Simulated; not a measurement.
Atomic calculation for Hs

System: the neutral hassium atom in the configuration [Rn] 5f14 6d6 7s2. It sits in a hard spherical wall of radius 3.5 bohr.
Method: scalar-relativistic Kohn-Sham, PBE, spin-unpolarised, spherical densities, finite nucleus (the in-house radial solver).

## Summary

```
                       quantity                      value
                        outcome                  converged
                   total energy        −42523.8991 hartree
                 kinetic energy         54621.2982 hartree
        electron–nucleus energy       −111894.1110 hartree
                 Hartree energy         15386.0338 hartree
    exchange–correlation energy        −637.120184 hartree
radius at density 0.001 e/bohr³                  3.31 bohr
           pressure on the wall                    382 GPa
                 SCF iterations                         14
                       hardware  1 CPU thread, shared host
```

## The input
```
Z 108
configuration [Rn] 5f14 6d6 7s2 7p0 6f0 7d0
relativity scalar-relativistic
functional pbe,pbe
spin unpolarised
nucleus finite rms 5.9666 fm
wall 3.5 bohr
c 137.035999084
```

Energies in input and log are in hartree, lengths in bohr (the nuclear radius in fm).

## Log
```
1s      1   2.0000       -6398.47814354
2s      1   2.0000       -1279.01118199
2p      1   6.0000        -985.42375418
3s      1   2.0000        -338.70696644
3p      1   6.0000        -259.91299645
3d      1  10.0000        -208.22333027
4s      1   2.0000         -94.16634835
4p      1   6.0000         -68.62555285
4d      1  10.0000         -48.93471302
4f      1  14.0000         -30.09271505
5s      1   2.0000         -22.97103926
5p      1   6.0000         -14.57824161
5d      1  10.0000          -7.55354438
5f      1  14.0000          -1.11938965
6s      1   2.0000          -3.39562279
6p      1   6.0000          -1.31613180
6d      1   6.0000           0.22829317
7s      1   2.0000           0.24076406
7p      1   0.0000           0.90657124
6f      1   0.0000           1.36618070
7d      1   0.0000           1.92776792
Etot -42523.89912751651
Ekin 54621.29822734084
Encl -111894.11097137997
Eh 15386.033800639523
Exc -637.1201841169061
err 1.0200826856389089e-08
it 14
```

## Orbitals

```csv
orbital,occupation,energy (eV),⟨r⟩ (bohr),outer maximum (bohr)
1s,2,−174111.5,0.01051,0.00580
2s,2,−34803.7,0.04408,0.0368
2p,6,−26814.7,0.04359,0.0335
3s,2,−9216.7,0.1147,0.106
3p,6,−7072.6,0.1231,0.113
3d,10,−5666.0,0.1133,0.0936
4s,2,−2562.4,0.2449,0.235
4p,6,−1867.4,0.2720,0.260
4d,10,−1331.6,0.2808,0.262
4f,14,−818.864,0.2679,0.222
5s,2,−625.074,0.4875,0.471
5p,6,−396.694,0.5602,0.535
5d,10,−205.542,0.6370,0.590
6s,2,−92.400,1.030,0.954
6p,6,−35.814,1.310,1.17
5f,14,−30.460,0.8059,0.670
6d,6,6.212,1.777,1.61
7s,2,6.552,2.100,2.15
7p,0,24.669,2.204,2.44
6f,0,37.176,2.196,2.31
7d,0,52.457,2.108,2.68
```

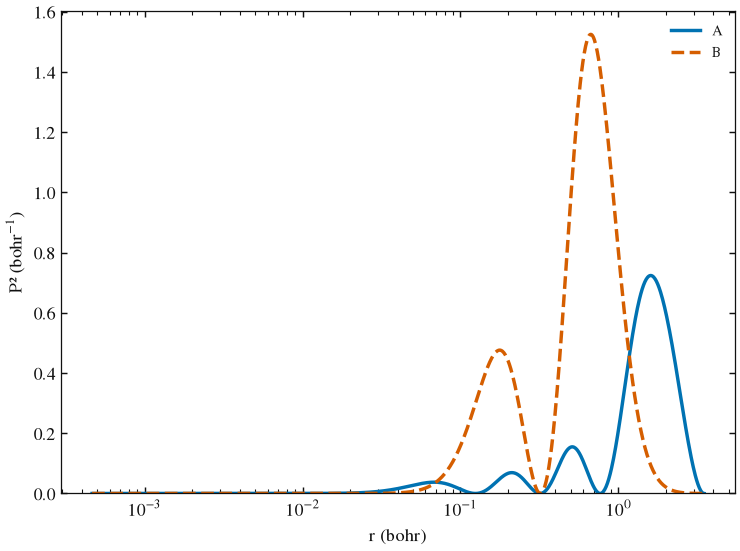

The radial probability densities P² of 5f and 6d. A is 6d; B is 5f. 5f: outer maximum at 0.670 bohr, ⟨r⟩ = 0.806 bohr, 1 node, eigenvalue −30.5 eV; 6d: outer maximum at 1.61 bohr, ⟨r⟩ = 1.78 bohr, 3 nodes, eigenvalue 6.21 eV.

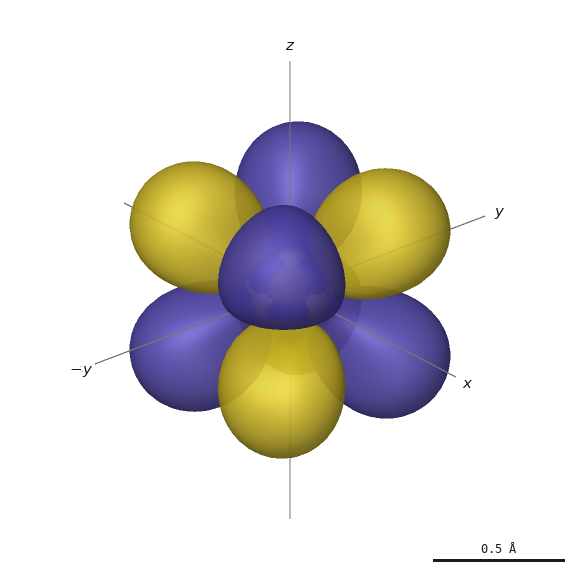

The 5f(xyz) orbital. The radial function comes from the spherical calculation and is multiplied by a real spherical harmonic; the overall sign is chosen so that the largest lobe of P(r) is positive; at the scalar-relativistic level it is the large component. The surface of constant |ψ| that holds about 85 % of the electron is drawn, yellow where ψ is positive and blue where it is negative. It has the three coordinate planes as nodes and 1 radial node, at r = 0.321 bohr. The outermost maximum of P² lies at 0.670 bohr, ⟨r⟩ = 0.806 bohr, 90 % of the charge lies within 1.24 bohr, and the eigenvalue is −30.5 eV, with 14 electrons in the shell.

Time and hardware: the run behind this needed 0.19 s of wall time on one thread (processor not recorded).
